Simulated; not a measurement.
CH8AlNO

The calculation's input:

```
crystal:
  periodic: [false, false, false]
  atoms:
    - {symbol: Al, position_ang: [-0.077261, 0.027725, -0.279999]}
    - {symbol: H, position_ang: [1.205012, 0.148003, -1.510515]}
    - {symbol: C, position_ang: [0.498988, -1.001411, 1.270775]}
    - {symbol: N, position_ang: [-1.707363, -0.149635, -0.952275]}
    - {symbol: H, position_ang: [1.147951, 1.136357, -1.044505]}
    - {symbol: O, position_ang: [0.511229, 1.814245, -0.295727]}
    - {symbol: H, position_ang: [1.577105, -0.925014, 1.440923]}
    - {symbol: H, position_ang: [-0.001752, -0.659943, 2.183073]}
    - {symbol: H, position_ang: [0.266303, -2.064864, 1.160064]}
    - {symbol: H, position_ang: [-2.339043, -0.892221, -0.702520]}
    - {symbol: H, position_ang: [-2.092005, 0.388804, -1.710498]}
    - {symbol: H, position_ang: [1.010837, 2.177954, 0.441104]}
basis:
  gaussian: {orbitals: def2-TZVPP}
hamiltonian: {xc: pbe0, dispersion: d4}
output: {orbitals: {seedname: orbitals}}
```

Command:

```sh
dft run in.yaml --threads 4 --pin off --events-out ev --progress --plain --max-ram 9574MiB
```

A transition-state structure; geometry: PBE0-D4/def2-TZVP.

The calculation used RKS PBE0-D4/def2-TZVPP.

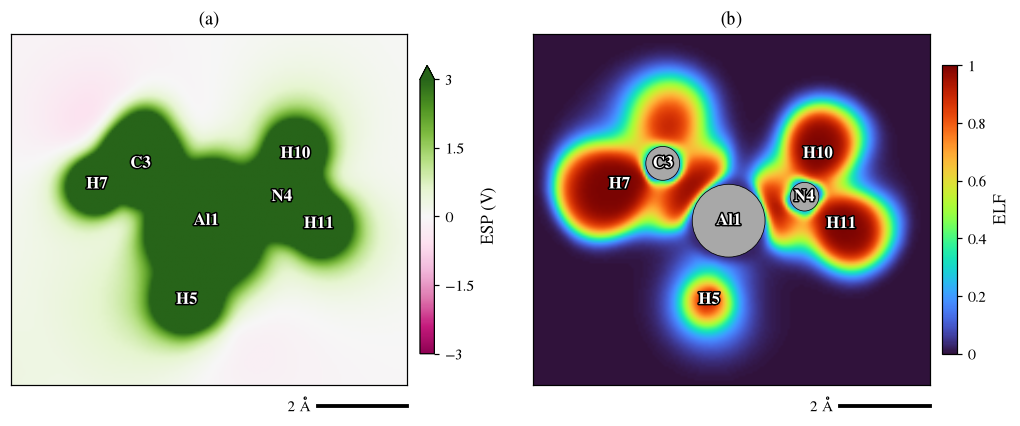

Figure 1. (a) electrostatic potential; (b) ELF on the plane of atoms Al1, N4 and H11. Grey discs cover the atomic cores in the ELF map.

Q: Interpret the plot.

A:
- The section cuts through Al, C, N and H sites.
- Al–N (1.77 Å): the ELF peaks at about 0.90 in the valence shell of N, 0.7 Å from its nucleus, and is about 0.65 at the midpoint.
- C–Al (1.95 Å): the ELF peaks at about 0.95 between the atoms, as expected for a polar covalent bond.
- N–H (1.01 Å): the ELF climbs to about 1 towards the hydrogen, as it does in any bond to H (an ordinary covalent bond to hydrogen).
- C–H (1.09 Å): the ELF climbs to about 1 towards the hydrogen (a covalent bond by its length).
- In this plane, outside the dense part of the molecule, the potential is most negative (−0.5 V) near C3.

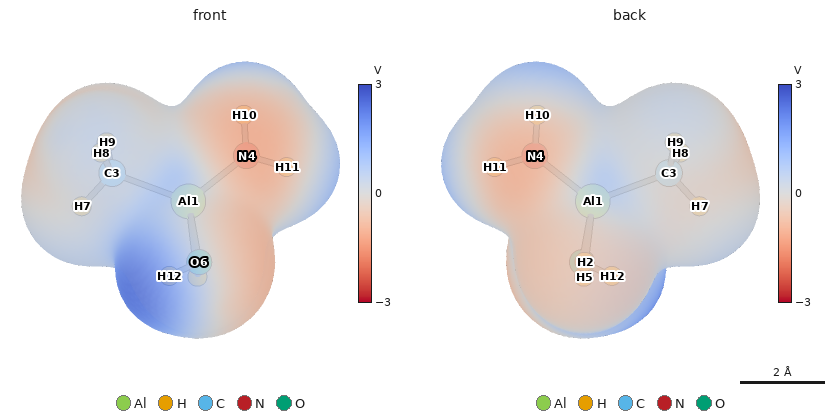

Figure 2. The electrostatic potential painted on the density surface at 0.001 e/bohr³, seen from the front and from behind; red is negative and blue positive.

Q: Which sites attract a positive test charge, and which a negative one?

A: A positive charge is drawn to the negative regions and a negative charge to the positive ones. The most negative region (about −1.0 V) lies over N4, the most positive (about +2.3 V) over H12. N4 is a likely acceptor of a hydrogen bond.

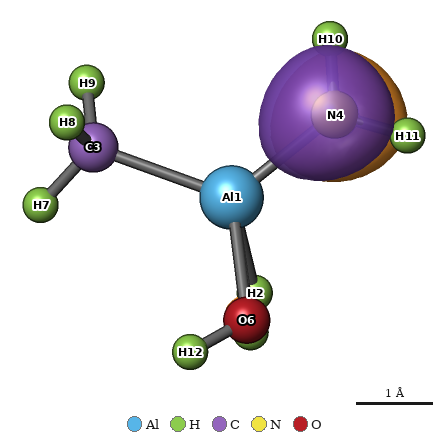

Figure 3. The HOMO at ±0.2 Å⁻³ᐟ² (orange and purple are the two phases), seen at a tilt.

Q: What is the character of this orbital?

A: Its weight (Hirshfeld) is mainly on N4 (about 70 %); largely a lone pair of N4. Its energy is −6.87 eV.

The PBE0-D4/def2-TZVPP run behind this (12 atoms in its input) took 3.9 s on 4 threads of Arm Neoverse N1. The host was shared, and the program was a development build.
